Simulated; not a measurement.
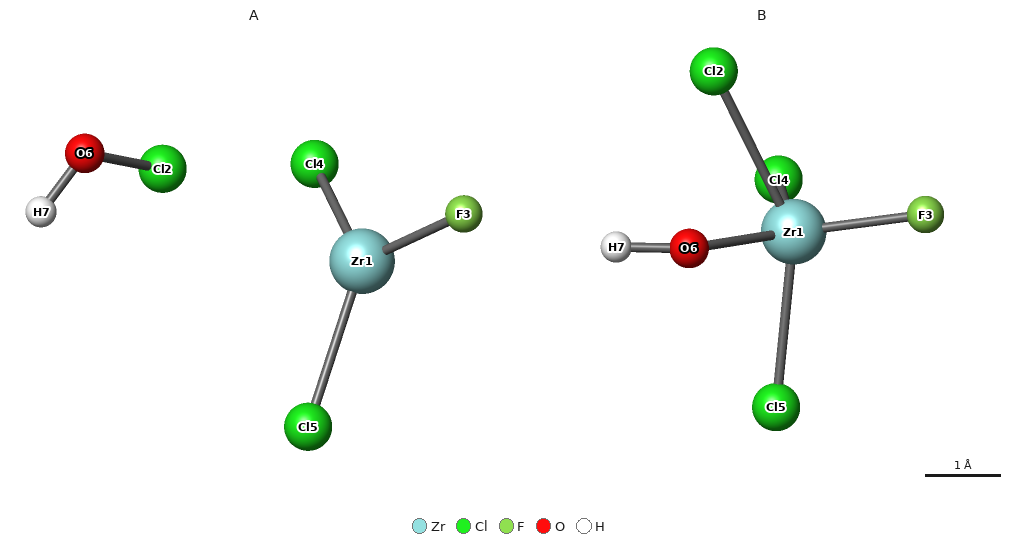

Two geometries of ZrHOCl$_{3}$F (multiplicity 2), drawn at one scale. One is the start of a relaxation, the other its converged end. Style: ball-and-stick. Shown from a free direction.

All numbers below come from UKS PBE/def2-SVP. (collinear spin; force threshold 0.03 eV/Å; at most 50 steps)

Which geometry has the lower energy?

Structure B is the relaxed one. The run was meant to prepare an end point of a later path (reaction) calculation, from a guessed geometry; whether the relaxed structure still is that end point isn't judged here. O6 moves most after the best rigid fit: 2.10 Å. Largest moves by element: O 2.10 Å, Cl 1.49 Å, Zr 1.46 Å, H 1.44 Å, F 0.77 Å. Near-neighbour distances that change, for instance: Zr1–O6 5.327 → 2.074 Å, Zr1–H7 5.577 → 2.819 Å, Zr1–Cl2 3.712 → 2.562 Å, Cl2–O6 1.660 → 2.482 Å. New bonds form, among them: Zr1–Cl2 (3.71 → 2.56 Å), Zr1–O6 (5.33 → 2.07 Å). Bonds break, among them: Cl2–O6 (1.66 → 2.48 Å). Bond angles that change, for instance: Cl4–Zr1–Cl5 120.4° → 99.9°, F3–Zr1–Cl5 119.4° → 104.6°, F3–Zr1–Cl4 119.1° → 111.4°. Over 31 accepted moves (32 points after the start) the energy falls by 88.3 kcal/mol. The largest force component goes from 2.3 to 0.026 eV/Å. The line search rejected the trial step at point 9 of the run, counted from 0.

Limits of the set-up: the start holds two separate molecules, 3.7 Å apart at their closest, whose relative position is a soft coordinate and is computed without a dispersion correction.

Run time: the PBE/def2-SVP relaxation behind this (7 atoms in its input) took 1.8 min (wall time) on 4 threads of Intel Xeon Platinum 8259CL (Skylake/Cascade Lake), with a peak memory of 0.33 GiB. Launch command: `dft run input.yaml --threads 4 --pin off --max-ram 5120MiB --backend cpu --events-out ev --progress --plain --runs-dir out`. The host was shared, and the program was a development build.
